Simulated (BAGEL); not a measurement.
**RI-MP2/6-31G(d) (density fitting with qzvpp-jkfit, spherical functions) run of CH3BFNO (SMILES NC1(F)BO1)**

Aim: the energy change on altering one bond length of CH3BFNO at RI-MP2/6-31G* (density fitting with qzvpp-jkfit, spherical functions), from 2 runs. 

The results are computed with BAGEL 1.2.2.

4 further runs of the same task are left out: 4 set aside as unsound or not needed.

### 1 Starting point

CH3BFNO has 8 atoms, charge 0, and is taken as a singlet. As SMILES, `NC1(F)BO1`. Geometry: relaxed at PBE0-D4/def2-TZVP. This is one conformer, not always the lowest.

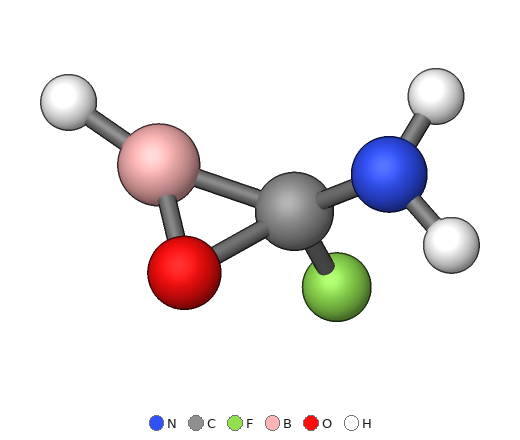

Viewed from a chosen angle; nitrogen blue, carbon grey, fluorine green, boron pink, oxygen red, hydrogen white.

### 2 A single-point energy at RI-MP2/6-31G(d) (density fitting with qzvpp-jkfit, spherical functions)

Contents of mp2.json:

```json
{ "bagel" : [

{
  "title" : "molecule",
  "basis" : "6-31gs.json",
  "df_basis" : "qzvpp-jkfit",
  "angstrom" : true,
  "geometry" : [
    { "atom" : "N", "xyz" : [   -0.431000,    1.148400,    0.184600 ] },
    { "atom" : "C", "xyz" : [    0.054100,   -0.061200,   -0.289600 ] },
    { "atom" : "F", "xyz" : [    0.122100,   -0.132700,   -1.658300 ] },
    { "atom" : "B", "xyz" : [    0.337600,   -1.307200,    0.515100 ] },
    { "atom" : "O", "xyz" : [    1.346900,   -0.473000,    0.255300 ] },
    { "atom" : "H", "xyz" : [   -1.439500,    1.170100,    0.211400 ] },
    { "atom" : "H", "xyz" : [   -0.075300,    1.941600,   -0.336200 ] },
    { "atom" : "H", "xyz" : [    0.177200,   -2.343100,    1.061900 ] }
  ]
},
{
  "title" : "hf"
},
{
  "title" : "mp2",
  "ncore" : 5
}

]}
```

The basis set 6-31G* is read from a file made from the Basis Set Exchange's data (not shown).

Run with:

```console
$ BAGEL_NUM_THREADS=1 BAGEL mp2.json > mp2.out
```

Log:

```text
* using 1 threads per process

  ===============================================================
  ===============================================================

  *** Geometry ***

  { "atom" : "N", "xyz" : [     -0.814472,      2.170161,      0.348843 ] },
  { "atom" : "C", "xyz" : [      0.102234,     -0.115651,     -0.547265 ] },
  { "atom" : "F", "xyz" : [      0.230736,     -0.250767,     -3.133733 ] },
  { "atom" : "B", "xyz" : [      0.637972,     -2.470250,      0.973398 ] },
  { "atom" : "O", "xyz" : [      2.545272,     -0.893840,      0.482447 ] },
  { "atom" : "H", "xyz" : [     -2.720261,      2.211169,      0.399488 ] },
  { "atom" : "H", "xyz" : [     -0.142296,      3.669092,     -0.635326 ] },
  { "atom" : "H", "xyz" : [      0.334859,     -4.427817,      2.006700 ] },

  Number of auxiliary basis functions:      435

  Since a DF basis is specified, we compute 2- and 3-index integrals:
    o Being stored without compression. Storage requirement is 0.020 GB

  Number of basis functions:       76
  Number of electrons      :       38

    * METHOD: MOLECULE                             0.19

  *** RHF ***

  === Nuclear Repulsion ===
   167.4112862257

      * DIIS with orbital gradients will be used.

  === RHF iteration (6-31gs.json) ===
      0       -292.74760264          0.02515621           0.05
      1       -292.92480687          0.01725768           0.04
      2       -293.02135854          0.00230114           0.04
      3       -293.02391042          0.00106972           0.04
      4       -293.02443408          0.00018733           0.04
      5       -293.02446641          0.00007896           0.04
      6       -293.02447179          0.00003722           0.04
      7       -293.02447324          0.00001062           0.04
      8       -293.02447334          0.00000433           0.04
      9       -293.02447335          0.00000201           0.04
     10       -293.02447336          0.00000102           0.04
     11       -293.02447336          0.00000027           0.04
     12       -293.02447336          0.00000013           0.04
     13       -293.02447336          0.00000005           0.04
     14       -293.02447336          0.00000002           0.04
     15       -293.02447336          0.00000001           0.04
     16       -293.02447336          0.00000001           0.04
    * SCF iteration converged.

    * Permanent dipole moment:
           (    0.921632,    -0.056125,    -0.210273) a.u.

    * METHOD: HF                                   0.89

  *** RHF ***

  === Nuclear Repulsion ===
   167.4112862257

      * DIIS with orbital gradients will be used.

  === RHF iteration (6-31gs.json) ===
      0       -293.02447336          0.00000000           0.04
    * SCF iteration converged.

    * Permanent dipole moment:
           (    0.921632,    -0.056125,    -0.210274) a.u.

  === DF-MP2 calculation ===

    * freezing 5 orbitals
    * 3-index integral transformation done
    * assembly done

      MP2 correlation energy:   -0.7069269606      0.04

      MP2 total energy:       -293.7314003164

    * METHOD: MP2                                  0.14

  ===============================================================
```

It took 1.4 s on 1 thread of Arm Neoverse V1, shared host; peak memory 0.097 GiB.

### 3 The distorted shape, same level

Contents of input.json:

```json
{ "bagel" : [

{
  "title" : "molecule",
  "basis" : "6-31gs.json",
  "df_basis" : "qzvpp-jkfit",
  "angstrom" : true,
  "geometry" : [
    { "atom" : "N", "xyz" : [   -0.503778,    1.329872,    0.255742 ] },
    { "atom" : "C", "xyz" : [    0.054100,   -0.061200,   -0.289600 ] },
    { "atom" : "F", "xyz" : [    0.122100,   -0.132700,   -1.658300 ] },
    { "atom" : "B", "xyz" : [    0.337600,   -1.307200,    0.515100 ] },
    { "atom" : "O", "xyz" : [    1.346900,   -0.473000,    0.255300 ] },
    { "atom" : "H", "xyz" : [   -1.512278,    1.351572,    0.282542 ] },
    { "atom" : "H", "xyz" : [   -0.148078,    2.123072,   -0.265058 ] },
    { "atom" : "H", "xyz" : [    0.177200,   -2.343100,    1.061900 ] }
  ]
},
{ "title" : "hf", "charge" : 0 },
{ "title" : "mp2", "charge" : 0, "ncore" : 5 }

]}
```

The basis set 6-31G* is read from a file made from the Basis Set Exchange's data (not shown).

Run with:

```console
$ BAGEL_NUM_THREADS=1 BAGEL input.json > input.out
```

Log:

```text
* using 1 threads per process

  ===============================================================
  ===============================================================

  *** Geometry ***

  { "atom" : "N", "xyz" : [     -0.952002,      2.513094,      0.483282 ] },
  { "atom" : "C", "xyz" : [      0.102234,     -0.115651,     -0.547265 ] },
  { "atom" : "F", "xyz" : [      0.230736,     -0.250767,     -3.133733 ] },
  { "atom" : "B", "xyz" : [      0.637972,     -2.470250,      0.973398 ] },
  { "atom" : "O", "xyz" : [      2.545272,     -0.893840,      0.482447 ] },
  { "atom" : "H", "xyz" : [     -2.857791,      2.554101,      0.533927 ] },
  { "atom" : "H", "xyz" : [     -0.279827,      4.012025,     -0.500887 ] },
  { "atom" : "H", "xyz" : [      0.334859,     -4.427817,      2.006700 ] },

  Number of auxiliary basis functions:      435

  Since a DF basis is specified, we compute 2- and 3-index integrals:
    o Being stored without compression. Storage requirement is 0.020 GB

  Number of basis functions:       76
  Number of electrons      :       38

    * METHOD: MOLECULE                             0.19

  *** RHF ***

  === Nuclear Repulsion ===
   162.1721748282

      * DIIS with orbital gradients will be used.

  === RHF iteration (6-31gs.json) ===
      0       -292.70575277          0.02630084           0.04
      1       -292.88324519          0.01868913           0.04
      2       -292.99624555          0.00227797           0.04
      3       -292.99912897          0.00108367           0.04
      4       -292.99972261          0.00022918           0.04
      5       -292.99977225          0.00009196           0.04
      6       -292.99978022          0.00004196           0.04
      7       -292.99978214          0.00001125           0.04
      8       -292.99978226          0.00000532           0.04
      9       -292.99978228          0.00000249           0.04
     10       -292.99978228          0.00000108           0.04
     11       -292.99978228          0.00000033           0.04
     12       -292.99978228          0.00000014           0.04
     13       -292.99978228          0.00000006           0.04
     14       -292.99978229          0.00000003           0.04
     15       -292.99978229          0.00000001           0.04
     16       -292.99978228          0.00000001           0.04
    * SCF iteration converged.

    * Permanent dipole moment:
           (    0.835971,     0.096456,    -0.162501) a.u.

    * METHOD: HF                                   0.87

  *** RHF ***

  === Nuclear Repulsion ===
   162.1721748282

      * DIIS with orbital gradients will be used.

  === RHF iteration (6-31gs.json) ===
      0       -292.99978228          0.00000000           0.04
    * SCF iteration converged.

    * Permanent dipole moment:
           (    0.835971,     0.096456,    -0.162501) a.u.

  === DF-MP2 calculation ===

    * freezing 5 orbitals
    * 3-index integral transformation done
    * assembly done

      MP2 correlation energy:   -0.7113412872      0.04

      MP2 total energy:       -293.7111235722

    * METHOD: MP2                                  0.14

  ===============================================================
```

Wall time 1.3 s (1 thread of Arm Neoverse V1, shared host); peak memory 0.097 GiB.

### 4 What came out

At RI-MP2/6-31G* (density fitting with qzvpp-jkfit, spherical functions), 5 core orbitals frozen:

```
                                                         quantity          value
                                        first shape: total energy  -293.73140 Eh
         first shape: correlation energy (5 core orbitals frozen)     -706.9 mEh
                                    distorted shape: total energy  -293.71112 Eh
     distorted shape: correlation energy (5 core orbitals frozen)     -711.3 mEh
energy change with the N1–C2 bond stretched from 1.387 to 1.595 Å       0.552 eV
```

**Reading.** With the N1–C2 bond stretched from 1.387 to 1.595 Å the energy rises by 0.55 eV (12.7 kcal/mol). The first shape isn't relaxed at this level, so the change isn't measured from a minimum.
